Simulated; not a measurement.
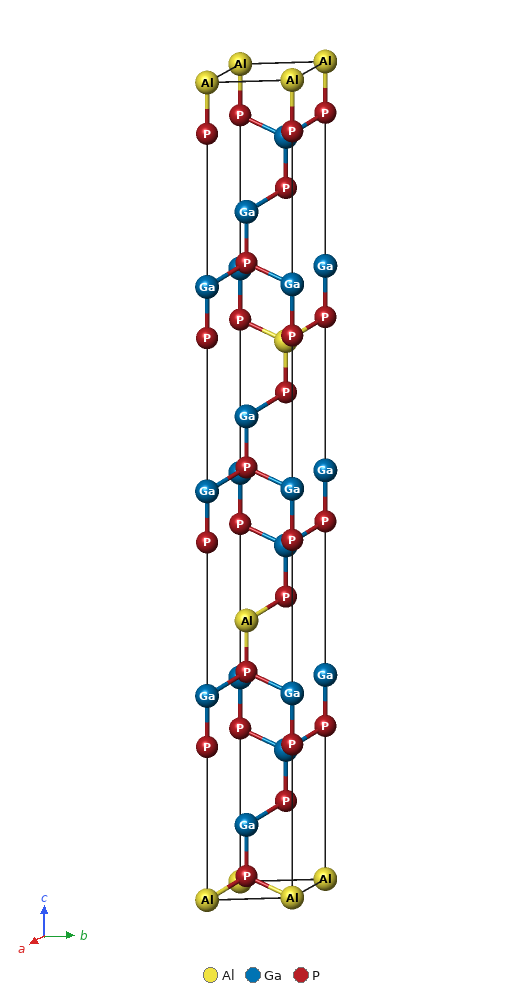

View slightly off an axis, drawn as a ball-and-stick model. The lines enclose the conventional unit cell; boundary atoms appear with their images.

AlGa3P4, space group R3m (No. 160), a = 3.860 Å, b = 3.860 Å, c = 37.815 Å, α = 90.00°, β = 90.00°, γ = 120.00°. Starting structure: a structure type filled with these elements by a generator (whether the compound takes this form wasn't checked). Earlier steps of the study, as a rule a relaxation of our own, may have changed the cell and positions, so they can lie some per cent off the listed ones. An electronic-structure calculation with the program was run on it.

This one geometry was computed with an electronic-structure code (DFT, plane waves, PAW) at five levels of theory: PBE, PBE0, r2SCAN, PBE with spin-orbit coupling and HSE06. It was relaxed beforehand with r2SCAN.

> Which level gives the highest pressure at this volume, and what does that say about its equilibrium volume?

Highest: PBE (2.2 GPa) and PBE with spin-orbit coupling (2.2 GPa), which points to the largest equilibrium volume. Lowest, with the smallest volume: PBE0 (0.5 GPa) and r2SCAN (0.0 GPa). Levels within 0.5 GPa of each other can't be told apart.

> How does the band gap change with the level of theory?

PBE with spin-orbit coupling: a gap of 1.55 eV, indirect; PBE: a gap of 1.59 eV, indirect; r2SCAN: a gap of 1.85 eV, indirect; HSE06: a gap of 2.25 eV, indirect; PBE0: a gap of 2.91 eV, indirect.

> Collect the results in a table.

| level | cutoff (eV) | k-mesh of the run's cell | gap (eV) | pressure (GPa) |
| --- | --- | --- | --- | --- |
| PBE | 420 | 8×8×8 | 1.59 | 2.2 |
| PBE0 | 420 | 4×4×4 | 2.91 | 0.5 |
| r2SCAN | 500 | 8×8×8 | 1.85 | 0.0 |
| PBE with spin-orbit coupling | 420 | 8×8×8 | 1.55 | 2.2 |
| HSE06 | 420 | 4×4×4 | 2.25 | 0.7 |

Gaps are taken on the k-mesh, the band path or extra points of each run.

Cost: 5 timed runs behind this (inputs of 8 atoms) took 5.5 to 94 s of wall time each (median 26 s), on 4 threads of AMD EPYC 9R45 (Zen 5). For example: PBE band structure, 5.5 s; r2SCAN single point, 7.5 s; PBE0 single point, 91 s; HSE06 single point, 94 s. Launch command: `dft run input.yaml --threads 4 --pin off --max-ram 6451MiB --backend cpu --events-out ev --progress --plain --runs-dir out`. Each time covers all that its run computed. The hosts were shared, so the times are rough. The program was a development build.
